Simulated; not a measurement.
# Geometry relaxation of NiGe₂ (part 1 of 2)

The run: geometry relaxation of NiGe₂ (3 atoms in the cell). Method and program: DFT PBE, scalar-relativistic, plane waves, PAW, spin-polarised.

The structure was made by a generator, so it may or may not be a known phase. Figures and captions count atoms from 1; the log counts them from 0 in places.

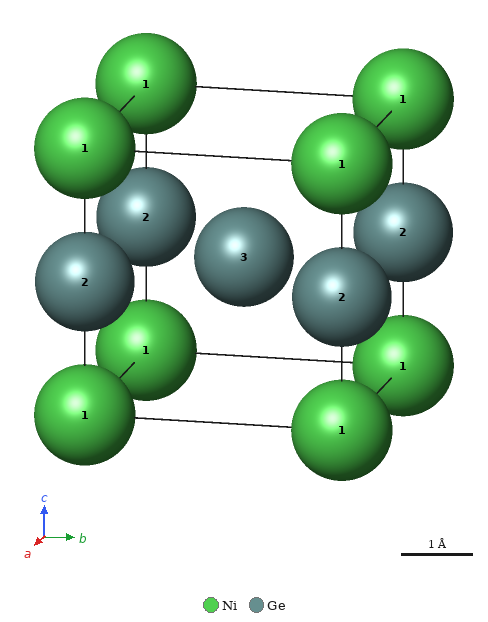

Figure 1. The structure as given in the input (spheres-only view of the cell of the calculation, seen slightly off an axis; atoms are numbered from 1 in the order of the input). An atom can appear more than once, as a periodic image.

### The input
```yaml
crystal:
  lattice:
    - [3.76708759, 0.0, 0.0]
    - [0.0, 3.76708759, 0.0]
    - [0.0, 0.0, 3.92620947]
  atoms:
    - { symbol: Ni, position: [0.0, 0.0, 0.0], spin: 2.0 }
    - { symbol: Ge, position: [0.0, 0.0, 0.5] }
    - { symbol: Ge, position: [0.5, 0.5, 0.5] }
basis:
  ecutwfc: 420
kpoints:
  mp_grid: { grid: [4, 4, 4] }
hamiltonian:
  xc: pbe
scf:
  occupations: { method: gaussian, width: 0.1 }
  lower_state_search: "off"
output:
  forces: true
  stress: true
  eigenvalues: true
  populations: true
magnetization:
  spin_polarized: true
relax:
  adjacent_minimum: "off"
  f_tol: 0.04
  max_steps: 70
  cell: { stress_tol: 0.4 }
```

Hardware: 1 thread of AMD EPYC (Zen 3), 189 GiB of memory available, shared host.

Command:
```bash
dft run input.yaml --threads 1 --pin off --max-ram 2560MiB --backend cpu --events-out ev --progress --plain --runs-dir out
```

### What the program printed
```
Engine: dft, x86_64-unknown-linux-gnu
Pseudopotentials: kind: paw
Pseudopotential: Ni, paw, valence charge 18, recommended cutoff 420 eV (normal), Ni.paw
Pseudopotential: Ge, paw, valence charge 14, recommended cutoff 420 eV (normal), Ge.paw
Functional definition: PBE
  parameter kappa = 0.804
  parameter beta = 0.06672455060314922
  exchange = pbe_x(kappa = kappa, mu = beta*pi^2/3)
  correlation = pbe_c(beta = beta)
Crystal: 3 atoms, lattice volume = 55.717 Å³
Basis set: ecut = 420 eV, 1053 PW (Γ), exchange–correlation on 54×54×54 points (8 copies of the dense FFT grid, shifted against one another)
Bands: 29, of which v1, the nominal top of the filled ones, is band 23 counted from 1 (22 counted from 0)
Symmetry: 16 space group operations
Space group: P4/mmm (ITA 123), of the structure as read, at distance tolerance 3.8e-5 Å
Magnetic group: BNS 123.339 (UNI 999), of the structure as read, at distance tolerance 3.8e-5 Å
k-points: 18 of 64
Non-local potential: Ni, projectors of the file, l = 0: 3, l = 1: 2, l = 2: 3, l = 3: 1
Non-local potential: Ge, projectors of the file, l = 0: 2, l = 1: 2, l = 2: 3, l = 3: 1
PAW form: soft (Blöchl's): semilocal exchange-correlation on the pseudo side does not see the compensation charge
PAW one-centre angular grid: Ni, 590 points (default); XC on 64 Gauss nodes
PAW one-centre angular grid: Ge, 590 points (default); XC on 64 Gauss nodes
Initial density: superposition of atomic densities (chi_scale 0.1, normalization cell)
Starting moments: Σ|m| = 2 μB on 1 of 3 sites
Initial wavefunctions: pseudopotential atomic-orbital guess
Functional: x = pbe(κ = 0.804, μ = 0.2195149727645171), c = pbe(β = 0.06672455060314922)
SCF iter   1: F=—  HF=-14428.365769 eV  |F-HF|=—  |Δ(HF+E_count)|=         —  Δρ=1.96e-1 (↑3.49e-2 ↓1.96e-1)  dr2=1.70e1  dr2_m=6.22e0  M=0.172 μB ∫|m|=0.307 μB  β_m=0.30  ethr=3.10e-3  ⟨swp⟩=5.9  Hψ=4080  notcnv=0
preconditioner: auto → Kerker (q_TF=auto, 2.643 Å⁻¹)  [metal: Δε(μ)=0.030 eV  Ē_g=19.434 eV  σ=0.100 eV  W_gap=0.16  n_scr=18 (ndim 8)  ℏωp=30.7 eV  f_vac=0.000  D(μ)=1.48/eV (n_scr^D=6)]
spin=Collinear: Kerker preconditioning applied to the charge; magnetization (m = ρ↑ − ρ↓) channel mixes plain (no charge-response kernel on spin).
SCF iter   2: F=—  HF=-14426.541257 eV  |F-HF|=—  |Δ(HF+E_count)|=    1.82e0  Δρ=1.04e-1 (↑1.04e-1 ↓6.26e-2)  dr2=1.58e0  dr2_m=3.18e0  M=0.619 μB ∫|m|=0.821 μB  β_m=0.30  ethr=3.10e-3  ⟨swp⟩=3.3  Hψ=2493  notcnv=0  defer=50
Mixer restart at iter 2: flushing history
spin-set hold released at iteration 2 (the charge has settled, or the pull on large starting moments outlasts its swing): the magnetisation degrees of freedom join the quasi-Newton model from the next iteration; the mixer history was flushed
SCF iter   3: F=—  HF=-14426.463345 eV  |F-HF|=—  |Δ(HF+E_count)|=   7.79e-2  Δρ=1.02e-1 (↑5.52e-2 ↓1.02e-1)  dr2=2.72e0  dr2_m=3.06e0  M=0.264 μB ∫|m|=0.448 μB  β_m=0.65  ethr=3.10e-3  ⟨swp⟩=2.0  Hψ=1733  notcnv=0  defer=50
SCF iter   4: F=—  HF=-14426.482253 eV  |F-HF|=—  |Δ(HF+E_count)|=   1.89e-2  Δρ=5.80e-2 (↑5.80e-2 ↓1.42e-2)  dr2=1.39e0  dr2_m=3.00e-1  M=0.471 μB ∫|m|=0.583 μB  β_m=0.73  ethr=3.10e-3  ⟨swp⟩=2.8  Hψ=1520  notcnv=0  defer=50
SCF iter   5: F=—  HF=-14426.408912 eV  |F-HF|=—  |Δ(HF+E_count)|=   7.33e-2  Δρ=1.97e-2 (↑1.97e-2 ↓7.86e-3)  dr2=2.94e-1  dr2_m=1.91e-2  M=0.069 μB ∫|m|=0.132 μB  β_m=0.86  ethr=3.02e-3  ⟨swp⟩=2.1  Hψ=1620  notcnv=0  defer=52
SCF iter   6: F=—  HF=-14426.404726 eV  |F-HF|=—  |Δ(HF+E_count)|=   4.19e-3  Δρ=1.20e-2 (↑2.86e-3 ↓1.20e-2)  dr2=1.06e-1  dr2_m=1.28e-2  M=-0.047 μB ∫|m|=0.064 μB  β_m=0.72  ethr=6.39e-4  ⟨swp⟩=2.1  Hψ=1278  notcnv=0  defer=52
SCF iter   7: F=—  HF=-14426.394614 eV  |F-HF|=—  |Δ(HF+E_count)|=   1.01e-2  Δρ=5.68e-3 (↑5.68e-3 ↓1.56e-3)  dr2=7.40e-3  dr2_m=5.94e-3  M=-0.029 μB ∫|m|=0.043 μB  β_m=0.66  ethr=2.30e-4  ⟨swp⟩=2.0  Hψ=1836  notcnv=0  defer=52
SCF iter   8: F=—  HF=-14426.395481 eV  |F-HF|=—  |Δ(HF+E_count)|=   8.67e-4  Δρ=1.78e-3 (↑1.78e-3 ↓9.52e-4)  dr2=3.34e-3  dr2_m=1.14e-4  M=-0.005 μB ∫|m|=0.006 μB  β_m=0.83  ethr=1.61e-5  ⟨swp⟩=2.1  Hψ=1723  notcnv=0  defer=52
SCF iter   9: F=—  HF=-14426.395297 eV  |F-HF|=—  |Δ(HF+E_count)|=   1.84e-4  Δρ=5.27e-4 (↑5.27e-4 ↓1.62e-4)  dr2=1.11e-4  dr2_m=3.83e-5  M=0.002 μB ∫|m|=0.005 μB  β_m=0.91  ethr=7.26e-6  ⟨swp⟩=1.8  Hψ=1097  notcnv=0  defer=52
SCF iter  10: F=—  HF=-14426.395313 eV  |F-HF|=—  |Δ(HF+E_count)|=   1.57e-5  Δρ=5.50e-5 (↑5.50e-5 ↓4.38e-5)  dr2=5.91e-6  dr2_m=1.40e-7  M=-0.000 μB ∫|m|=0.001 μB  β_m=0.95  ethr=2.41e-7  ⟨swp⟩=1.9  Hψ=1254  notcnv=0  defer=52
SCF iter  11: F=—  HF=-14426.395321 eV  |F-HF|=—  |Δ(HF+E_count)|=   8.53e-6  Δρ=3.31e-5 (↑2.79e-5 ↓3.31e-5)  dr2=2.05e-6  dr2_m=1.38e-8  M=-0.000 μB ∫|m|=0.000 μB  β_m=0.90  ethr=1.29e-8  ⟨swp⟩=2.0  Hψ=1486  notcnv=0  defer=52
SCF iter  12: F=—  HF=-14426.395321 eV  |F-HF|=—  |Δ(HF+E_count)|=   2.21e-8  Δρ=2.00e-5 (↑2.00e-5 ↓1.98e-5)  dr2=7.25e-7  dr2_m=2.87e-10  M=-0.000 μB ∫|m|=0.000 μB  β_m=0.79  ethr=4.45e-9  ⟨swp⟩=2.0  Hψ=1574  notcnv=0  defer=52
iter 13 did not close the SCF: its close was put off for a magnetic moment that had not settled (scf_convergence_deferred on its scf_iter line)
SCF iter  13: F=-14426.395321 eV  HF=-14426.395321 eV  |F-HF|=6.04e-8  |Δ(HF+E_count)|=   1.42e-7  Δρ=6.99e-6 (↑6.99e-6 ↓5.74e-6)  dr2=8.67e-8  dr2_m=4.82e-10  M=0.000 μB ∫|m|=0.000 μB  β_m=0.84  ethr=2.17e-10  ⟨swp⟩=8.6  Hψ=4905  notcnv=0
iter 14 did not close the SCF: its close was put off for a magnetic moment that had not settled (scf_convergence_deferred on its scf_iter line)
SCF iter  14: F=-14426.395321 eV  HF=-14426.395321 eV  |F-HF|=7.16e-8  |Δ(HF+E_count)|=  6.48e-10  Δρ=6.86e-6 (↑6.09e-6 ↓6.86e-6)  dr2=7.52e-8  dr2_m=1.20e-10  M=0.000 μB ∫|m|=0.000 μB  β_m=0.81  ethr=1.88e-10  ⟨swp⟩=2.1  Hψ=3252  notcnv=0
SCF iter  15: F=-14426.395321 eV  HF=-14426.395321 eV  |F-HF|=4.47e-9  |Δ(HF+E_count)|=   5.70e-9  Δρ=1.75e-6 (↑1.55e-6 ↓1.75e-6)  dr2=5.51e-9  dr2_m=1.93e-11  M=0.000 μB ∫|m|=0.000 μB  ethr=1.63e-10  ⟨swp⟩=2.1  Hψ=3032  notcnv=0
WARN: the starting moments were not kept: the SCF closed with an absolute magnetisation of 8.1e-6 μB, where they sum to 2 μB in size (1 site). That is at most 0.1 of that sum. Measured as dr2_m measures the in/out step, that magnetisation stands 3.3e-11 eV from none, at or under the dr2_threshold of 1.0e-7 eV: it is no larger than a step whose dr2_m would equal this threshold. The system may hold no moment; this SCF shows only that its start led to no more than that. To try another start: raise the starting moments (crystal.atoms[].spin, magnetization.per_species, magnetization.initial_magnetization, or on a non-collinear deck that types none of these the spinor_matrix: blocks that start its atoms; where the total moment is fixed, keep their sum and leave initial_magnetization as it is; typed ones take the place of any that the run laid by itself, positive ones on a crystal's lanthanoids without a Hubbard term where scf.initial_density.shell_occupations: [] is typed) or, if the notice of its spin-set hold's release reads "site moments contracting" or "site moments show no strong build", lengthen the hold (scf.mixing.spin_hold: { on: { confirm: 4 } }). Each may lead to a state that holds a moment. A second SCF, from the converged charge density, with the starting moments and any scf.initial_density.shell_occupations laid on it anew, would have followed, and was not run: the deck does not ask for one (magnetization.retry_lost_moments is false, the default). To let it run, set magnetization.retry_lost_moments: true and run the deck again, where that key's refused combinations let it; where memory then withholds it, that run's warning says so.
SCF 1 converged in 15 iterations: F = -14426.395321 eV  dr2 = 5.51e-9
  greatest PAW one-centre occupation: 1.002 electrons in one spin orbital (limit 2), on the Ni atom at site 0 (counted from 0), in its partial waves of l = 1
relax step   1: F+E_penalty+E_count = -14426.39532094 eV  Δ(F+E_penalty+E_count) = +0.000e0 eV  max|allowed force component| = 1.482e-29 eV/Å  Δτ_max = 0.0000 Å  P = +19.381 GPa  Ω = 55.717 Å³  (15 SCF iters, dr2 threshold 1.00e-7 eV, accepted)
Crystal: 3 atoms, lattice volume = 58.174 Å³
Basis set: ecut = 420 eV, 1141 PW (Γ), exchange–correlation on 54×54×54 points (8 copies of the dense FFT grid, shifted against one another)
Initial density: handed on by an earlier stage of this run
Starting moments: Σ|m| = 2 μB on 1 of 3 sites; this step starts from the density that it was given
Initial wavefunctions: those handed on with the density
iter 1 solved again at ethr=7.18e-4 eV; its pass at ethr=3.10e-3 eV (dr2=3.30e-1 eV) is discarded
SCF iter   1: F=—  HF=-14427.202079 eV  |F-HF|=—  |Δ(HF+E_count)|=         —  Δρ=1.38e-2 (↑9.96e-3 ↓1.38e-2)  dr2=3.23e-1  dr2_m=8.85e-3  M=-0.022 μB ∫|m|=0.024 μB  β_m=0.30  ethr=7.18e-4  ⟨swp⟩=1.0  Hψ=5211  notcnv=0
preconditioner: auto → Kerker (q_TF=auto, 2.624 Å⁻¹)  [metal: Δε(μ)=0.059 eV  Ē_g=18.981 eV  σ=0.100 eV  W_gap=0.32  n_scr=18 (ndim 8)  ℏωp=30.0 eV  f_vac=0.007  D(μ)=2.62/eV (n_scr^D=26)]
spin=Collinear: Kerker preconditioning applied to the charge; magnetization (m = ρ↑ − ρ↓) channel mixes plain (no charge-response kernel on spin).
SCF iter   2: F=—  HF=-14427.197452 eV  |F-HF|=—  |Δ(HF+E_count)|=   4.63e-3  Δρ=1.18e-2 (↑1.18e-2 ↓9.61e-3)  dr2=1.37e-1  dr2_m=4.92e-3  M=-0.013 μB ∫|m|=0.014 μB  β_m=0.24  ethr=7.02e-4  ⟨swp⟩=2.1  Hψ=1464  notcnv=0
SCF iter   3: F=—  HF=-14427.183120 eV  |F-HF|=—  |Δ(HF+E_count)|=   1.43e-2  Δρ=3.70e-3 (↑2.81e-3 ↓3.70e-3)  dr2=1.60e-2  dr2_m=3.88e-3  M=-0.013 μB ∫|m|=0.014 μB  β_m=0.33  ethr=2.98e-4  ⟨swp⟩=2.0  Hψ=1604  notcnv=0  defer=34
SCF iter   4: F=—  HF=-14427.182306 eV  |F-HF|=—  |Δ(HF+E_count)|=   8.13e-4  Δρ=1.62e-3 (↑1.62e-3 ↓1.45e-3)  dr2=3.03e-3  dr2_m=5.84e-4  M=-0.008 μB ∫|m|=0.009 μB  β_m=0.46  ethr=3.48e-5  ⟨swp⟩=1.7  Hψ=1153  notcnv=0  defer=36
SCF iter   5: F=—  HF=-14427.181815 eV  |F-HF|=—  |Δ(HF+E_count)|=   4.91e-4  Δρ=2.59e-4 (↑2.14e-4 ↓2.59e-4)  dr2=1.94e-4  dr2_m=4.84e-6  M=-0.003 μB ∫|m|=0.005 μB  β_m=0.70  ethr=6.59e-6  ⟨swp⟩=2.0  Hψ=1636  notcnv=0  defer=36
SCF iter   6: F=—  HF=-14427.181820 eV  |F-HF|=—  |Δ(HF+E_count)|=   4.25e-6  Δρ=1.59e-4 (↑1.59e-4 ↓7.90e-5)  dr2=2.20e-5  dr2_m=2.62e-6  M=-0.002 μB ∫|m|=0.003 μB  β_m=0.73  ethr=4.23e-7  ⟨swp⟩=1.8  Hψ=1065  notcnv=0  defer=36
SCF iter   7: F=—  HF=-14427.181819 eV  |F-HF|=—  |Δ(HF+E_count)|=   6.60e-7  Δρ=5.10e-5 (↑5.10e-5 ↓5.00e-5)  dr2=1.11e-6  dr2_m=1.09e-6  M=-0.001 μB ∫|m|=0.002 μB  β_m=0.87  ethr=4.79e-8  ⟨swp⟩=2.0  Hψ=1586  notcnv=0  defer=36
SCF iter   8: F=—  HF=-14427.181820 eV  |F-HF|=—  |Δ(HF+E_count)|=   9.51e-7  Δρ=3.22e-5 (↑2.24e-5 ↓3.22e-5)  dr2=4.63e-7  dr2_m=2.42e-7  M=-0.001 μB ∫|m|=0.001 μB  β_m=0.79  ethr=6.52e-10  ⟨swp⟩=7.9  Hψ=4675  notcnv=0
iter 9 did not close the SCF: its close was put off for a magnetic moment that had not settled (scf_convergence_deferred on its scf_iter line)
SCF iter   9: F=-14427.181820 eV  HF=-14427.181820 eV  |F-HF|=1.19e-8  |Δ(HF+E_count)|=   3.50e-7  Δρ=1.40e-5 (↑9.17e-6 ↓1.40e-5)  dr2=5.87e-8  dr2_m=5.54e-8  M=-0.000 μB ∫|m|=0.000 μB  β_m=0.90  ethr=6.52e-10  ⟨swp⟩=5.0  Hψ=4029  notcnv=0
iter 10 did not close the SCF: its close was put off for a magnetic moment that had not settled (scf_convergence_deferred on its scf_iter line)
SCF iter  10: F=-14427.181820 eV  HF=-14427.181820 eV  |F-HF|=9.06e-10  |Δ(HF+E_count)|=   3.53e-8  Δρ=5.71e-6 (↑5.71e-6 ↓2.55e-6)  dr2=1.95e-8  dr2_m=5.29e-9  M=-0.000 μB ∫|m|=0.000 μB  β_m=0.95  ethr=1.28e-10  ⟨swp⟩=2.0  Hψ=3380  notcnv=0
iter 11 did not close the SCF: its close was put off for a magnetic moment that had not settled (scf_convergence_deferred on its scf_iter line)
SCF iter  11: F=-14427.181820 eV  HF=-14427.181820 eV  |F-HF|=2.80e-9  |Δ(HF+E_count)|=   9.95e-9  Δρ=2.10e-6 (↑2.10e-6 ↓1.13e-6)  dr2=3.88e-9  dr2_m=1.93e-10  M=-0.000 μB ∫|m|=0.000 μB  β_m=0.97  ethr=4.23e-11  ⟨swp⟩=1.7  Hψ=3050  notcnv=0
SCF iter  12: F=-14427.181820 eV  HF=-14427.181820 eV  |F-HF|=3.62e-9  |Δ(HF+E_count)|=  9.26e-10  Δρ=1.62e-6 (↑1.27e-6 ↓1.62e-6)  dr2=3.63e-9  dr2_m=1.87e-11  M=-0.000 μB ∫|m|=0.000 μB  ethr=8.42e-12  ⟨swp⟩=1.5  Hψ=2885  notcnv=0
the starting moments were not kept: the SCF closed with an absolute magnetisation of 7.0e-6 μB, where they sum to 2 μB in size (1 site). That is at most 0.1 of that sum. Measured as dr2_m measures the in/out step, that magnetisation stands 7.6e-11 eV from none, at or under the dr2_threshold of 3.0e-7 eV: it is no larger than a step whose dr2_m would equal this threshold.
SCF 2 converged in 12 iterations: F = -14427.181820 eV  dr2 = 3.63e-9
  greatest PAW one-centre occupation: 1.001 electrons in one spin orbital (limit 2), on the Ni atom at site 0 (counted from 0), in its partial waves of l = 1
relax step   2: F+E_penalty+E_count = -14427.18181965 eV  Δ(F+E_penalty+E_count) = -7.865e-1 eV  max|allowed force component| = 2.071e-30 eV/Å  Δτ_max = 0.0000 Å  P = +9.460 GPa  Ω = 58.174 Å³  energy of the carried Pulay correction = -9.775e-4 eV  (12 SCF iters, dr2 threshold 3.00e-7 eV, accepted)
[... from here on the SCF iterations and repeated set-up lines of each step are left out, up to the last step ...]
SCF 3 converged in 13 iterations: F = -14427.565341 eV  dr2 = 2.73e-9
relax step   3: F+E_penalty+E_count = -14427.56534106 eV  Δ(F+E_penalty+E_count) = -3.835e-1 eV  max|allowed force component| = 6.352e-30 eV/Å  Δτ_max = 0.0000 Å  P = +3.956 GPa  Ω = 59.346 Å³  energy of the carried Pulay correction = -1.584e-3 eV  (13 SCF iters, dr2 threshold 3.00e-7 eV, accepted)
SCF 4 converged in 20 iterations: F = -14427.659891 eV  dr2 = 1.30e-9
relax step   4: F+E_penalty+E_count = -14427.65989079 eV  Δ(F+E_penalty+E_count) = -9.455e-2 eV  max|allowed force component| = 5.233e-29 eV/Å  Δτ_max = 0.0000 Å  P = -0.844 GPa  Ω = 61.444 Å³  energy of the carried Pulay correction = -2.441e-3 eV  (20 SCF iters, dr2 threshold 3.00e-7 eV, accepted)
SCF 5 converged in 14 iterations: F = -14427.661976 eV  dr2 = 9.45e-10
relax step   5: F+E_penalty+E_count = -14427.66197551 eV  Δ(F+E_penalty+E_count) = -2.085e-3 eV  max|allowed force component| = 1.041e-29 eV/Å  Δτ_max = 0.0000 Å  P = +0.084 GPa  Ω = 60.690 Å³  energy of the carried Pulay correction = -2.212e-3 eV  (14 SCF iters, accepted)
SCF 6 converged in 16 iterations: F = -14427.678436 eV  dr2 = 8.70e-11
relax step   6: F+E_penalty+E_count = -14427.67843626 eV  Δ(F+E_penalty+E_count) = -1.646e-2 eV  max|allowed force component| = 1.060e-29 eV/Å  Δτ_max = 0.0000 Å  P = +0.576 GPa  Ω = 60.690 Å³  stress off target by 1.18e0 GPa  SCF on the basis re-selected at this cell (its energy is not comparable with the rows above)  (16 SCF iters)
SCF 7 converged in 15 iterations: F = -14427.679443 eV  dr2 = 7.02e-11
relax step   7: F+E_penalty+E_count = -14427.67944297 eV  Δ(F+E_penalty+E_count) = -1.007e-3 eV  max|allowed force component| = 1.515e-29 eV/Å  Δτ_max = 0.0000 Å  P = +0.058 GPa  Ω = 61.094 Å³  energy of the carried Pulay correction = -9.509e-5 eV  (15 SCF iters, accepted)
Basis set: ecut = 420 eV, 1223 PW (Γ), exchange–correlation on 50×50×64 points (8 copies of the dense FFT grid, shifted against one another)
iter 1 solved again at ethr=1.10e-7 eV; its pass at ethr=3.10e-3 eV (dr2=5.07e-5 eV) is discarded
```

Time and hardware: the PBE cell relaxation behind this (3 atoms in its input) took 93 s of wall time on one thread of AMD EPYC (Zen 3). The machine was shared, and the program was a development build.
